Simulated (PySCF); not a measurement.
# C2H6AlClO (charge +1): single-point calculation

- system: C2H6AlClO, charge +1, multiplicity 2
- method: BP86/def2-SVP, UKS (PySCF 2.14.0)

The geometry is that of the parent species in another charge or spin state. The geometry comes from this level: PBE0-D4/def2-TZVP.

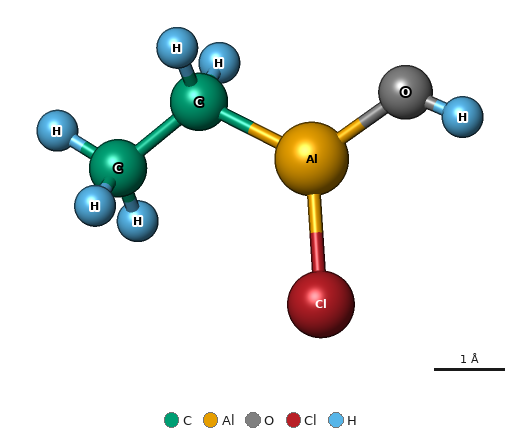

**Figure 1.** The structure as given in the input (ball-and-stick view, seen at a tilt). Sticks mark near contacts.

Input (input.py):
```python
from pyscf import gto, dft

system = gto.Mole()
system.atom = [
    ('C', (-0.715800, -0.198300, -1.511900)),
    ('C', (-0.078900, -0.757500, -0.240900)),
    ('Al', (0.497300, 0.549600, 1.073200)),
    ('O', (1.222600, 0.046400, 2.513800)),
    ('Cl', (0.243300, 2.616300, 0.754300)),
    ('H', (-0.030700, 0.459000, -2.052600)),
    ('H', (-1.608200, 0.392300, -1.291500)),
    ('H', (-1.013100, -0.996400, -2.198100)),
    ('H', (0.794100, -1.375300, -0.485300)),
    ('H', (-0.768200, -1.442900, 0.267700)),
    ('H', (1.523100, 0.649800, 3.191600)),
]
system.basis = 'def2-svp'
system.verbose = 3
system.spin = 1
system.charge = 1
system.max_memory = 1860
system.build()

calc0 = dft.UKS(system)
calc0.xc = 'bp86'
calc0.grids.level = 3
calc0.conv_tol = 1e-10
calc0.kernel()
if not calc0.converged:
    calc0 = calc0.newton().run(calc0.mo_coeff, calc0.mo_occ)

e_tot = calc0.e_tot
print(f'total energy: {e_tot:.8f} hartree')
```

Machine: 1 thread of Arm Neoverse V1, 24 GiB of memory available, shared host.

Run as:
```bash
OMP_NUM_THREADS=1 python input.py
```

Log:
```
WARN: HOMO -0.339246135170169 >= LUMO -0.339246135170169

converged SCF energy = -857.168560047209  <S^2> = 0.75190417  2S+1 = 2.0019033
total energy: -857.16856005 hartree
```

Results in brief:

| quantity | value |
| --- | --- |
| outcome | converged |
| total energy | −857.168560 hartree |
| basis functions | 108 |
| ⟨S²⟩ | 0.752 |
| wall time | 41 s |
| peak memory | 0.58 GiB |

Remarks:

Also noted for this run: dipole of an ion depends on the origin.
